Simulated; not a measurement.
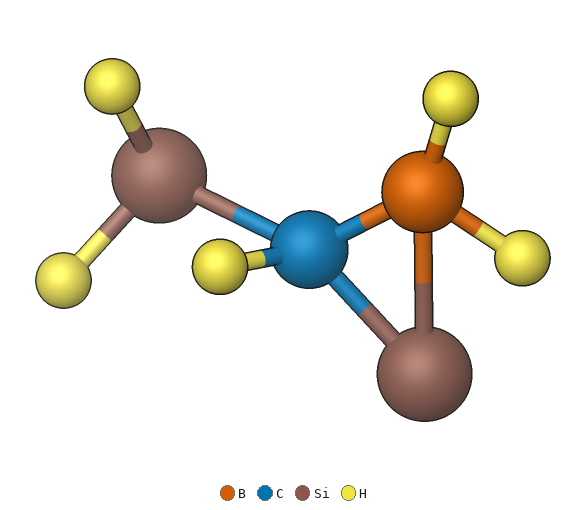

The geometry was computed by an optimisation with PBE0-D4/def2-TZVP. No frequency run is at hand to confirm it as a minimum. Level of theory: RKS PBE0-D4/def2-TZVPP.

Question: Give the HOMO energy (Kohn–Sham orbital) at this level.

Answer: −5.72 eV.

Question: Estimate the dispersion correction.

Answer: −19.2 kJ/mol.

Question: Give the HOMO–LUMO gap at this level.

Answer: 3.06 eV.

The PBE0-D4/def2-TZVPP run behind this (9 atoms in its input) took 4.7 s of wall time on 2 threads of Arm Neoverse V1. The host was shared, and the program was a development build.
